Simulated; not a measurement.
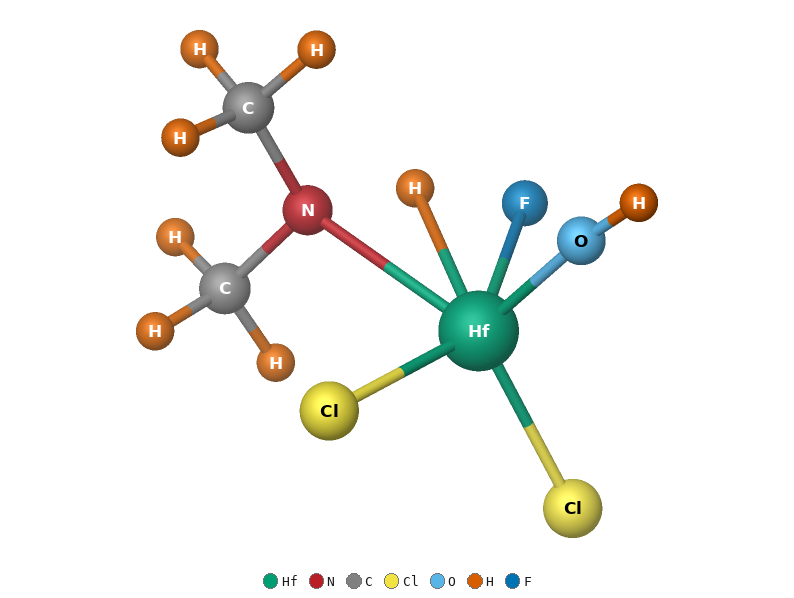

Starting geometry of the run.

The calculation was set up as follows.

```yaml
crystal:
  periodic: [false, false, false]
  atoms:
    - {symbol: Hf, position_ang: [1.220173, -0.357781, 1.405192]}
    - {symbol: N, position_ang: [-0.628732, -0.018230, -0.492288]}
    - {symbol: C, position_ang: [-0.203845, 0.564409, -1.741079]}
    - {symbol: C, position_ang: [-1.889034, 0.491139, -0.005846]}
    - {symbol: Cl, position_ang: [1.368577, 1.957377, 1.731328]}
    - {symbol: Cl, position_ang: [0.678723, -1.129403, 3.547045]}
    - {symbol: O, position_ang: [2.961238, -0.839104, 0.879675]}
    - {symbol: H, position_ang: [-0.453505, -1.336543, -0.348607]}
    - {symbol: F, position_ang: [0.069930, -2.281674, 0.197906]}
    - {symbol: H, position_ang: [-0.040755, 1.655869, -1.657190]}
    - {symbol: H, position_ang: [0.740347, 0.108288, -2.080128]}
    - {symbol: H, position_ang: [-0.953645, 0.405479, -2.542129]}
    - {symbol: H, position_ang: [-2.179870, -0.019867, 0.926783]}
    - {symbol: H, position_ang: [-1.849002, 1.577263, 0.201966]}
    - {symbol: H, position_ang: [-2.706988, 0.325581, -0.735547]}
    - {symbol: H, position_ang: [3.866589, -1.102803, 0.712921]}
basis:
  gaussian: {orbitals: def2-SVP}
hamiltonian: {xc: pbe0, dispersion: d4}
saddle:
  f_tol: 0.03
  max_steps: 150
  mode_guess:
    - [0.2404, -0.8828, 0.2362]
    - [-0.5612, -0.8584, -0.6030]
    - [0.0000, 0.0000, 0.0000]
    - [0.0000, 0.0000, 0.0000]
    - [0.0000, 0.0000, 0.0000]
    - [0.0000, 0.0000, 0.0000]
    - [0.0000, 0.0000, 0.0000]
    - [-0.5633, 1.7662, -0.5588]
    - [0.8841, -0.0249, 0.9256]
    - [0.0000, 0.0000, 0.0000]
    - [0.0000, 0.0000, 0.0000]
    - [0.0000, 0.0000, 0.0000]
    - [0.0000, 0.0000, 0.0000]
    - [0.0000, 0.0000, 0.0000]
    - [0.0000, 0.0000, 0.0000]
    - [0.0000, 0.0000, 0.0000]
```

Result (its end):

```
mean field -34785.47593090 eV, -1278.3426620183 hartree, gradient 2.0e-6 eV, S^2 0.000000; 0 other end points of the search recorded, 0 dependent functions left out
the calculation of the forces begins
reference -34785.47599702 eV, -1278.3426644480 hartree; 45, 45 occupied and 133, 133 virtual orbitals, 1891 factors
saddle step 150: F+E_penalty+E_count = -34785.79979753 eV  max|allowed force component| = 6.100e-2 eV/Å  curvature = +0.0183 eV/Å²  mode residual = 9.05e-2 eV/Å²  Δτ_max = 0.0516 Å  (1 rotations, 4 force calls, 66 SCF iters)  cluster: 3 rotations left out, max|force component along them| = 1.746e-8 eV/Å
Error: the saddle search did not converge after 150 steps: max|allowed force component| = 6.10e-2 eV/Å (threshold 3.0e-2). At the last step the curvature along the mode is +0.018 eV/Å² (extrapolated from the last rotation, not read by a force call), not resolved as negative, so the search is still climbing. That curvature's residual is 9.05e-2 eV/Å². Where the curvature misses the negative of `saddle.curvature_tol` by less than that, a larger `saddle.rotation.max_rotations` or a tighter `saddle.rotation.residual_tol` may find a negative one. To go on, start nearer the saddle, give a better `saddle.mode_guess`, or set a larger `saddle.max_steps` (a set value also replaces the default of 250 for a search that goes on from a second negative curvature), or search again from the last step's geometry and mode. From 135 of its steps before the last this search moved with no negative curvature along its mode to follow. A search started from a geometry of this one does not count those moves and, where it converges, warns only of its own. With `saddle.order_check` unset, a search from the last step can check the order less strictly than this one. `saddle.order_check: true` asks for the full check and warns where it cannot tell. Where this run's directory can be resumed (`checkpoint.write`), a resume goes on for up to `saddle.max_steps` more
F+E_penalty+E_count at the last step = -34785.79979753 eV
to start another search from the last step: its geometry and its mode (saddle.mode_guess, Cartesian), with saddle.order_check: true (the message says why):
  atoms:
    - { symbol: Hf, position_ang: [1.06891225, 1.31228221, 1.44890819] }
    - { symbol: N, position_ang: [-0.20659932, 1.49291527, -0.08292451] }
    - { symbol: C, position_ang: [0.01607911, 1.28008678, -1.49119982] }
    - { symbol: C, position_ang: [-1.58858022, 1.73174653, 0.26937645] }
    - { symbol: Cl, position_ang: [1.34690552, 3.42282504, 2.51938113] }
    - { symbol: Cl, position_ang: [0.08402139, -0.29673203, 2.88978872] }
    - { symbol: O, position_ang: [2.67019287, 0.65897843, 0.65506994] }
    - { symbol: H, position_ang: [-0.22384631, -9.29658961, -0.81696980] }
    - { symbol: F, position_ang: [-0.95785385, -9.56804921, -1.30193827] }
    - { symbol: H, position_ang: [-0.30835828, 2.15081073, -2.09216274] }
    - { symbol: H, position_ang: [1.08454169, 1.11285487, -1.69026806] }
    - { symbol: H, position_ang: [-0.54065518, 0.39713999, -1.86045651] }
    - { symbol: H, position_ang: [-1.70783361, 1.86293904, 1.36032289] }
    - { symbol: H, position_ang: [-1.98916693, 2.64386196, -0.21136854] }
    - { symbol: H, position_ang: [-2.23243368, 0.87871796, -0.01813677] }
    - { symbol: H, position_ang: [3.48487555, 0.21621204, 0.42257970] }
  mode_guess:
    - [-0.01445195, -0.17754389, -0.01911042]
    - [-0.02111953, -0.14413684, -0.00887581]
    - [-0.02075721, -0.06440903, -0.02044731]
    - [-0.00742987, -0.06514672, -0.00898981]
    - [-0.02582618, -0.16788184, -0.04570345]
    - [-0.01349261, -0.13464023, 0.03303566]
    - [-0.00753817, -0.15996380, -0.02353957]
    - [-0.01776293, 0.71368029, 0.17873972]
    - [0.15752818, 0.50241402, 0.03191194]
    - [0.00268743, -0.01489633, 0.03910201]
    - [-0.02406629, -0.07688440, -0.02813676]
    - [-0.04139000, -0.02452270, -0.08347298]
    - [-0.00410800, -0.07458934, -0.00770981]
    - [0.06014554, -0.02831178, 0.00463393]
    - [-0.06688730, -0.01366560, -0.02775886]
    - [0.04446889, -0.06950180, -0.01367847]
  order_check: true
```

The run did not converge.

The calculation behind this (16 atoms in its input) lasted 14 min of wall time on one NVIDIA H100 GPU, with 6 threads (processor not recorded). The GPU was shared, and the program was a development build.
